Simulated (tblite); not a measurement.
**C4H4F3OP: geometry relaxation (part 1 of 3)**

The run: geometry relaxation of C4H4F3OP. Method and program: GFN2-xTB geometry optimisation, gas phase (tblite 0.8.0).

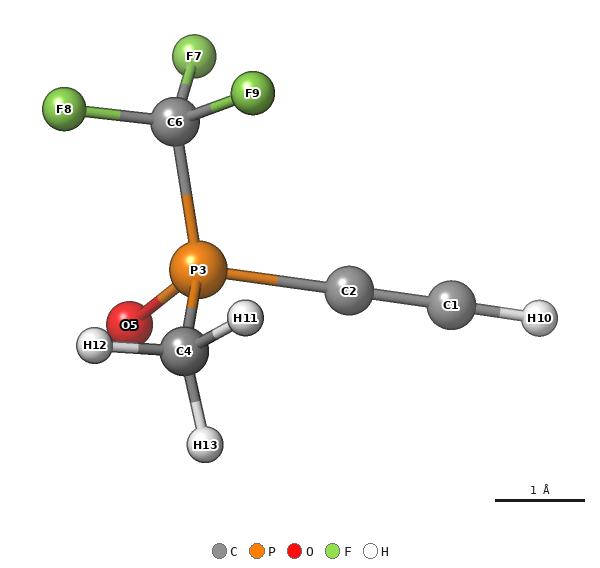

Fig. 1: The starting structure (ball-and-stick view, seen at a tilt; atoms are numbered from 1 in the order of the input). Bond lengths as drawn: C–C 1.22 Å, C–F 1.33 to 1.35 Å, C–H 1.05 to 1.10 Å, C–P 1.74 to 1.80 Å and O–P 1.50 Å.

Input file
```
{"job": {"kind": "relax", "xc": "GFN2-xTB", "basis": "xTB"}, "charge": 0, "multiplicity": 1}
C      2.654500    -0.834000    -0.201600
C      1.516900    -0.425800    -0.349100
P     -0.170500     0.165100    -0.558500
C     -1.210600    -1.114100     0.094000
O     -0.283600     0.281500    -2.053800
C     -0.418100     1.580800     0.414300
F      0.435100     2.538700     0.009000
F     -1.682400     1.973700     0.277500
F     -0.165500     1.227600     1.690800
H      3.641400    -1.186000    -0.087800
H     -1.003800    -1.285900     1.162200
H     -2.269500    -0.858600     0.002600
H     -1.048200    -2.062500    -0.417300
```

The first line tells a small driver script what to run in tblite; the rest is the geometry in Å.

Machine: 1 CPU thread, shared host.

Launch command:
```bash
OMP_NUM_THREADS=1 python <driver script> task.json out
```

Log
```
step      E/eV     max force
  0    -852.49550    7.654
  1    -852.87767    4.995
  2    -853.07190    4.036
  3    -853.13601    2.796
  4    -853.22515    0.613
  5    -853.24723    0.419
  6    -853.25775    0.251
  7    -853.26147    0.215
  8    -853.26759    0.217
  9    -853.27128    0.243
 10    -853.27350    0.152
 11    -853.27460    0.096
 12    -853.27558    0.081
 13    -853.27652    0.121
 14    -853.27727    0.105
 15    -853.27784    0.069
 16    -853.27850    0.093
 17    -853.27936    0.119
 18    -853.28027    0.114
 19    -853.28098    0.078
 20    -853.28141    0.044
 21    -853.28168    0.051
 22    -853.28189    0.043
 23    -853.28210    0.046
 24    -853.28236    0.060
 25    -853.28270    0.069
 26    -853.28310    0.076
 27    -853.28355    0.069
 28    -853.28407    0.073
 29    -853.28475    0.077
 30    -853.28556    0.093
 31    -853.28627    0.075
 32    -853.28673    0.051
 33    -853.28703    0.046
 34    -853.28736    0.064
 35    -853.28766    0.064
 36    -853.28782    0.031
 37    -853.28788    0.022
 38    -853.28791    0.020
 39    -853.28795    0.026
 40    -853.28799    0.020
 41    -853.28802    0.017
 42    -853.28804    0.017
 43    -853.28807    0.020
 44    -853.28810    0.018
 45    -853.28811    0.009
```

Trajectory as extended XYZ (Å, eV, eV/Å), 46 frames, from step=0 to step=45
```
13
Properties=species:S:1:pos:R:3:forces:R:3 step=0 energy=-852.49550
C     2.6545   -0.8340   -0.2016   -1.6390   0.6270  -0.1780
C     1.5169   -0.4258   -0.3491    1.0880  -0.0470   1.2490
P    -0.1705    0.1651   -0.5585    2.2280  -4.0390  -6.1080
C    -1.2106   -1.1141    0.0940   -0.8300  -0.8260   1.5240
O    -0.2836    0.2815   -2.0538   -0.5680   0.7760   2.0570
C    -0.4181    1.5808    0.4143    0.3410   1.4990   0.9020
F     0.4351    2.5387    0.0090   -0.5360   0.1650   0.6930
F    -1.6824    1.9737    0.2775    0.0860   0.5200   0.4730
F    -0.1655    1.2276    1.6908   -0.2290   0.9070   0.0920
H     3.6414   -1.1860   -0.0878   -0.0950   0.0030  -0.1280
H    -1.0038   -1.2859    1.1622   -0.0580   0.0570  -0.2100
H    -2.2695   -0.8586    0.0026    0.0560   0.1140  -0.1350
H    -1.0482   -2.0625   -0.4173    0.1560   0.2450  -0.2330
13
Properties=species:S:1:pos:R:3:forces:R:3 step=1 energy=-852.87767
C     2.6310   -0.8250   -0.2041    3.5430  -1.2680   0.4090
C     1.5324   -0.4265   -0.3313   -2.8980   1.1860   0.3130
P    -0.1386    0.1074   -0.6458    1.1430  -1.8840   3.4370
C    -1.2224   -1.1259    0.1158   -0.1030  -0.4060   0.0470
O    -0.2917    0.2926   -2.0244   -1.0360   1.1410  -4.7510
C    -0.4133    1.6022    0.4272    0.3890  -1.1330  -0.6410
F     0.4274    2.5411    0.0189   -0.1170   0.6700   0.4920
F    -1.6812    1.9811    0.2843    0.0580   0.4650   0.3870
F    -0.1688    1.2406    1.6921   -0.1520   0.7640   0.2450
H     3.6401   -1.1860   -0.0896   -0.8040   0.2950  -0.1230
H    -1.0047   -1.2851    1.1592    0.0780   0.0090   0.3350
H    -2.2687   -0.8569    0.0007   -0.0680   0.1430  -0.0990
H    -1.0460   -2.0590   -0.4207   -0.0300   0.0170  -0.0510
13
Properties=species:S:1:pos:R:3:forces:R:3 step=2 energy=-853.07190
C     2.6586   -0.8346   -0.2009   -3.1260   1.1310  -0.3310
C     1.5084   -0.4143   -0.3207    3.7110  -1.2670   0.9540
P    -0.1136    0.0639   -0.6456   -0.9740   0.2130  -0.2670
C    -1.2284   -1.1350    0.1252    0.0390  -0.3280  -0.3150
O    -0.3059    0.3091   -2.0621   -0.3790   0.2900  -0.7270
C    -0.4072    1.5991    0.4258    0.1810  -1.2630  -0.8000
F     0.4230    2.5491    0.0282   -0.0700   0.5430   0.4000
F    -1.6801    1.9890    0.2911    0.3010   0.2370   0.2980
F    -0.1717    1.2540    1.6952   -0.0990   0.6420   0.2980
H     3.6311   -1.1829   -0.0917    0.4820  -0.1350   0.0410
H    -1.0042   -1.2847    1.1614    0.0950  -0.0630   0.5480
H    -2.2690   -0.8548   -0.0012   -0.0600   0.1620  -0.0930
H    -1.0454   -2.0573   -0.4226   -0.1010  -0.1630  -0.0060
13
Properties=species:S:1:pos:R:3:forces:R:3 step=3 energy=-853.13601
C     2.6404   -0.8279   -0.2026    2.4000  -0.8830   0.2400
C     1.5358   -0.4223   -0.3070   -1.8630   0.6790   0.2410
P    -0.1159    0.0518   -0.6378   -0.5530   0.5990  -2.6750
C    -1.2294   -1.1418    0.1237   -0.0220  -0.2490   0.0340
O    -0.3161    0.3191   -2.0925    0.0290  -0.2370   1.7780
C    -0.4028    1.5809    0.4146    0.1280  -0.3710  -0.2980
F     0.4210    2.5588    0.0360   -0.2460   0.0760   0.3660
F    -1.6763    1.9947    0.2970    0.4820   0.0040   0.1860
F    -0.1739    1.2661    1.6999   -0.0880   0.4970   0.0150
H     3.6321   -1.1828   -0.0920   -0.2010   0.1170  -0.0340
H    -1.0028   -1.2853    1.1690    0.0280  -0.0540   0.2810
H    -2.2700   -0.8521   -0.0029    0.0050   0.1220  -0.0830
H    -1.0465   -2.0588   -0.4232   -0.1000  -0.3010  -0.0510
13
Properties=species:S:1:pos:R:3:forces:R:3 step=4 energy=-853.22515
C     2.6524   -0.8324   -0.2015    0.0580  -0.0290   0.0060
C     1.5316   -0.4203   -0.3006   -0.1960   0.0680   0.2880
P    -0.1240    0.0567   -0.6603   -0.0720  -0.0180  -0.6080
C    -1.2296   -1.1457    0.1227    0.0220  -0.0710   0.0570
O    -0.3183    0.3191   -2.0833   -0.2340   0.0940   0.0430
C    -0.4005    1.5714    0.4080    0.1350  -0.0310  -0.0280
F     0.4184    2.5623    0.0414   -0.2340  -0.0340   0.2920
F    -1.6707    1.9961    0.3002    0.3850  -0.0360   0.1100
F    -0.1752    1.2739    1.7015   -0.0680   0.3690  -0.1590
H     3.6316   -1.1820   -0.0922    0.2610  -0.0510   0.0340
H    -1.0021   -1.2860    1.1741    0.0130  -0.0070   0.0660
H    -2.2703   -0.8502   -0.0041    0.0370   0.0670  -0.0600
H    -1.0478   -2.0622   -0.4237   -0.1060  -0.3200  -0.0430
13
Properties=species:S:1:pos:R:3:forces:R:3 step=5 energy=-853.24723
C     2.6545   -0.8333   -0.2012   -0.1790   0.0570  -0.0130
C     1.5304   -0.4192   -0.2909    0.0500  -0.0460   0.1780
P    -0.1249    0.0511   -0.6751   -0.0320  -0.0070   0.0990
C    -1.2300   -1.1497    0.1243    0.0630  -0.0560  -0.0730
O    -0.3258    0.3239   -2.0886   -0.2430   0.1090  -0.3230
C    -0.3964    1.5659    0.4044    0.0940   0.0240   0.0260
F     0.4130    2.5647    0.0498   -0.0780   0.0150   0.1540
F    -1.6620    1.9974    0.3044    0.1890  -0.0580   0.0150
F    -0.1773    1.2852    1.7001   -0.0050   0.1980  -0.0820
H     3.6356   -1.1825   -0.0919    0.1950  -0.0240   0.0430
H    -1.0015   -1.2863    1.1777    0.0120   0.0070  -0.0170
H    -2.2698   -0.8480   -0.0059    0.0690   0.0330  -0.0400
H    -1.0501   -2.0686   -0.4249   -0.1350  -0.2510   0.0320
13
Properties=species:S:1:pos:R:3:forces:R:3 step=6 energy=-853.25775
C     2.6551   -0.8337   -0.2010   -0.1110   0.0350   0.0010
C     1.5297   -0.4189   -0.2807    0.0540  -0.0680   0.0510
P    -0.1263    0.0466   -0.6850   -0.0130   0.0750   0.1740
C    -1.2293   -1.1544    0.1237    0.0630  -0.0450  -0.1070
O    -0.3356    0.3294   -2.0977   -0.1690   0.0340  -0.1370
C    -0.3918    1.5616    0.4018    0.0500   0.0760   0.0570
F     0.4084    2.5676    0.0584    0.0700   0.0660   0.0200
F    -1.6533    1.9976    0.3077   -0.0100  -0.0680  -0.0710
F    -0.1787    1.2968    1.6986    0.0580   0.0330   0.0300
H     3.6406   -1.1828   -0.0911    0.0500   0.0280   0.0390
H    -1.0007   -1.2864    1.1802    0.0080   0.0180  -0.1080
H    -2.2682   -0.8458   -0.0079    0.0930   0.0030  -0.0280
H    -1.0543   -2.0772   -0.4248   -0.1450  -0.1890   0.0790
13
Properties=species:S:1:pos:R:3:forces:R:3 step=7 energy=-853.26147
C     2.6549   -0.8338   -0.2008   -0.0230   0.0070   0.0120
C     1.5292   -0.4195   -0.2766    0.0050  -0.0470  -0.0020
P    -0.1273    0.0472   -0.6872    0.0110   0.0580   0.0920
C    -1.2280   -1.1567    0.1217    0.0490  -0.0420  -0.0970
O    -0.3414    0.3313   -2.1011   -0.1240   0.0090   0.0070
C    -0.3895    1.5616    0.4019    0.0340   0.0850   0.0550
F     0.4081    2.5696    0.0615    0.1030   0.0790  -0.0160
F    -1.6505    1.9965    0.3075   -0.0630  -0.0590  -0.0870
F    -0.1782    1.3011    1.6987    0.0720  -0.0100   0.0670
H     3.6428   -1.1823   -0.0901   -0.0280   0.0530   0.0340
H    -1.0004   -1.2862    1.1792    0.0130   0.0180  -0.1200
H    -2.2661   -0.8450   -0.0090    0.0840  -0.0020  -0.0290
H    -1.0581   -2.0833   -0.4234   -0.1320  -0.1470   0.0840
13
Properties=species:S:1:pos:R:3:forces:R:3 step=8 energy=-853.26759
C     2.6544   -0.8339   -0.2001    0.0800  -0.0220   0.0280
C     1.5277   -0.4216   -0.2705   -0.0500  -0.0070  -0.0820
P    -0.1289    0.0501   -0.6893    0.0430  -0.0190  -0.0550
C    -1.2246   -1.1612    0.1161    0.0120  -0.0370  -0.0580
O    -0.3536    0.3343   -2.1046   -0.0440  -0.0070   0.2120
C    -0.3849    1.5640    0.4036    0.0120   0.0630   0.0280
F     0.4101    2.5746    0.0661    0.1030   0.0740  -0.0450
F    -1.6474    1.9928    0.3048   -0.0860  -0.0320  -0.0800
F    -0.1754    1.3077    1.7003    0.0700  -0.0420   0.0910
H     3.6458   -1.1802   -0.0877   -0.1260   0.0790   0.0270
H    -0.9994   -1.2854    1.1743    0.0300   0.0120  -0.0970
H    -2.2605   -0.8438   -0.0116    0.0430   0.0000  -0.0390
H    -1.0678   -2.0971   -0.4191   -0.0880  -0.0610   0.0700
13
Properties=species:S:1:pos:R:3:forces:R:3 step=9 energy=-853.27128
C     2.6540   -0.8338   -0.1992    0.0790  -0.0160   0.0310
C     1.5265   -0.4235   -0.2683   -0.0480   0.0120  -0.1160
P    -0.1291    0.0521   -0.6897    0.0390  -0.0710  -0.0930
C    -1.2218   -1.1646    0.1110   -0.0180  -0.0300  -0.0160
O    -0.3628    0.3362   -2.1040    0.0010   0.0070   0.2430
C    -0.3817    1.5675    0.4058    0.0080   0.0160   0.0000
F     0.4135    2.5790    0.0681    0.0540   0.0420  -0.0330
F    -1.6469    1.9894    0.3012   -0.0390  -0.0110  -0.0490
F    -0.1720    1.3110    1.7028    0.0470  -0.0230   0.0610
H     3.6460   -1.1774   -0.0854   -0.1240   0.0720   0.0280
H    -0.9982   -1.2845    1.1688    0.0430   0.0030  -0.0480
H    -2.2558   -0.8431   -0.0142    0.0030   0.0090  -0.0480
H    -1.0761   -2.1079   -0.4147   -0.0470  -0.0100   0.0400
13
Properties=species:S:1:pos:R:3:forces:R:3 step=10 energy=-853.27350
C     2.6536   -0.8334   -0.1982    0.0250   0.0060   0.0240
C     1.5257   -0.4248   -0.2694   -0.0190   0.0130  -0.1150
P    -0.1284    0.0522   -0.6890    0.0100  -0.0770  -0.0410
C    -1.2202   -1.1670    0.1073   -0.0350  -0.0200   0.0180
O    -0.3686    0.3377   -2.1005    0.0120   0.0330   0.1480
C    -0.3795    1.5704    0.4074    0.0160  -0.0310  -0.0170
F     0.4166    2.5822    0.0685   -0.0040  -0.0010  -0.0090
F    -1.6473    1.9868    0.2978    0.0270  -0.0010  -0.0150
F    -0.1690    1.3124    1.7051    0.0190   0.0130   0.0130
H     3.6444   -1.1744   -0.0832   -0.0580   0.0450   0.0360
H    -0.9966   -1.2839    1.1642    0.0460  -0.0050   0.0020
H    -2.2528   -0.8426   -0.0166   -0.0230   0.0190  -0.0510
H    -1.0823   -2.1150   -0.4111   -0.0170   0.0060   0.0090
13
Properties=species:S:1:pos:R:3:forces:R:3 step=11 energy=-853.27460
C     2.6533   -0.8329   -0.1973   -0.0170   0.0200   0.0160
C     1.5254   -0.4254   -0.2724    0.0060   0.0050  -0.0960
P    -0.1278    0.0507   -0.6882   -0.0170  -0.0480   0.0210
C    -1.2202   -1.1683    0.1060   -0.0360  -0.0130   0.0310
O    -0.3708    0.3390   -2.0969    0.0020   0.0490   0.0390
C    -0.3783    1.5712    0.4080    0.0240  -0.0500  -0.0150
F     0.4180    2.5835    0.0683   -0.0300  -0.0280   0.0020
F    -1.6471    1.9857    0.2959    0.0590  -0.0030   0.0000
F    -0.1673    1.3130    1.7063    0.0040   0.0320  -0.0140
H     3.6427   -1.1723   -0.0816    0.0030   0.0240   0.0420
H    -0.9950   -1.2837    1.1621    0.0380  -0.0100   0.0270
H    -2.2519   -0.8421   -0.0186   -0.0290   0.0210  -0.0450
H    -1.0853   -2.1178   -0.4094   -0.0050   0.0010  -0.0080
13
Properties=species:S:1:pos:R:3:forces:R:3 step=12 energy=-853.27558
C     2.6529   -0.8321   -0.1963   -0.0360   0.0260   0.0100
C     1.5252   -0.4257   -0.2768    0.0220  -0.0060  -0.0700
P    -0.1276    0.0484   -0.6871   -0.0380  -0.0060   0.0610
C    -1.2210   -1.1697    0.1056   -0.0300  -0.0080   0.0330
O    -0.3727    0.3411   -2.0932   -0.0150   0.0550  -0.0570
C    -0.3769    1.5707    0.4081    0.0260  -0.0490  -0.0020
F     0.4186    2.5840    0.0682   -0.0330  -0.0460   0.0010
F    -1.6459    1.9847    0.2944    0.0630  -0.0090   0.0070
F    -0.1658    1.3141    1.7072   -0.0030   0.0360  -0.0220
H     3.6412   -1.1701   -0.0793    0.0510   0.0080   0.0460
H    -0.9929   -1.2837    1.1610    0.0190  -0.0140   0.0390
H    -2.2518   -0.8412   -0.0213   -0.0260   0.0170  -0.0300
H    -1.0878   -2.1201   -0.4082   -0.0010  -0.0030  -0.0160
13
Properties=species:S:1:pos:R:3:forces:R:3 step=13 energy=-853.27652
C     2.6525   -0.8310   -0.1949   -0.0270   0.0220   0.0060
C     1.5251   -0.4260   -0.2825    0.0260  -0.0170  -0.0410
P    -0.1283    0.0459   -0.6860   -0.0430   0.0320   0.0550
C    -1.2224   -1.1715    0.1059   -0.0170  -0.0020   0.0260
O    -0.3750    0.3445   -2.0900   -0.0310   0.0500  -0.1060
C    -0.3747    1.5690    0.4080    0.0200  -0.0320   0.0150
F     0.4186    2.5838    0.0682   -0.0130  -0.0530  -0.0130
F    -1.6433    1.9835    0.2931    0.0410  -0.0170   0.0070
F    -0.1643    1.3163    1.7078   -0.0020   0.0240  -0.0100
H     3.6405   -1.1675   -0.0761    0.0710   0.0030   0.0450
H    -0.9905   -1.2841    1.1607   -0.0090  -0.0160   0.0380
H    -2.2522   -0.8399   -0.0246   -0.0160   0.0070  -0.0060
H    -1.0905   -2.1226   -0.4071    0.0000   0.0000  -0.0150
13
Properties=species:S:1:pos:R:3:forces:R:3 step=14 energy=-853.27727
C     2.6523   -0.8299   -0.1936    0.0020   0.0120   0.0050
C     1.5252   -0.4265   -0.2880    0.0180  -0.0220  -0.0220
P    -0.1297    0.0444   -0.6854   -0.0260   0.0440   0.0070
C    -1.2239   -1.1732    0.1065   -0.0030   0.0060   0.0110
O    -0.3778    0.3482   -2.0884   -0.0400   0.0350  -0.0900
C    -0.3725    1.5670    0.4082    0.0070  -0.0090   0.0260
F     0.4185    2.5828    0.0680    0.0190  -0.0470  -0.0310
F    -1.6403    1.9822    0.2920    0.0040  -0.0210   0.0050
F    -0.1630    1.3187    1.7084    0.0040   0.0050   0.0130
H     3.6410   -1.1650   -0.0725    0.0550   0.0090   0.0410
H    -0.9886   -1.2847    1.1612   -0.0340  -0.0160   0.0250
H    -2.2527   -0.8386   -0.0275   -0.0060  -0.0050   0.0180
H    -1.0930   -2.1248   -0.4065    0.0000   0.0100  -0.0090
```

Timing: the GFN2-xTB geometry optimisation behind this (13 atoms in its input) took 0.28 s on one thread of Arm Neoverse V1, with a peak memory of 0.18 GiB. The machine was shared with other jobs.
